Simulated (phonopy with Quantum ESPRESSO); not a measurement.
# How the atoms of CaI₂ vibrate

A single layer of CaI₂ with a hexagonal cell, 3.5 Å from its lowest to its highest nuclei. Drawn are three of the zone-centre modes. The arrows give direction and relative size of each atom's displacement. Modes computed with LDA in Quantum ESPRESSO and phonopy by finite displacements in a 1 × 1 × 1 supercell (6 × 6 × 1 k-points for the unit cell).

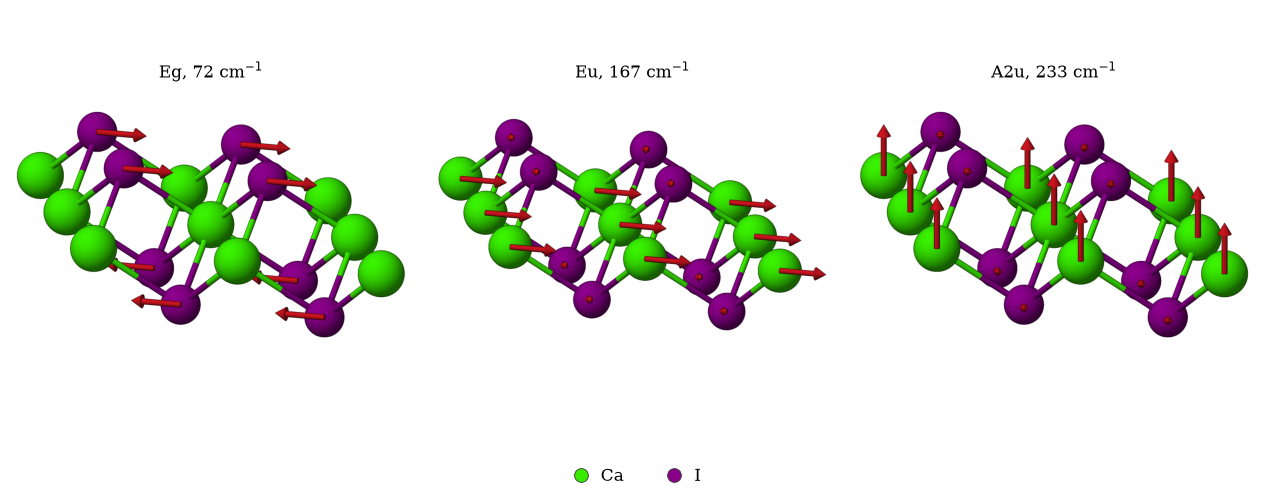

- The Eg mode at 72 cm⁻¹ is twofold, so the motion can also point elsewhere; in it the Ca atom stays at rest and the I atoms move.
- The Eu mode at 167 cm⁻¹ is twofold, so the motion can also point elsewhere; in it Ca has 86 % of the kinetic energy.
- The A2u mode at 233 cm⁻¹: Ca has 86 % of the kinetic energy.

Measured cost: 1.9 min on 4 threads of Intel Xeon at 2.70GHz, shared host (Quantum ESPRESSO, forces on displaced supercells, LDA, CaI2, 3 atoms, k-mesh 6×6×1, supercell 1×1×1).

[This study's Quantum ESPRESSO runs used version 7.5.]
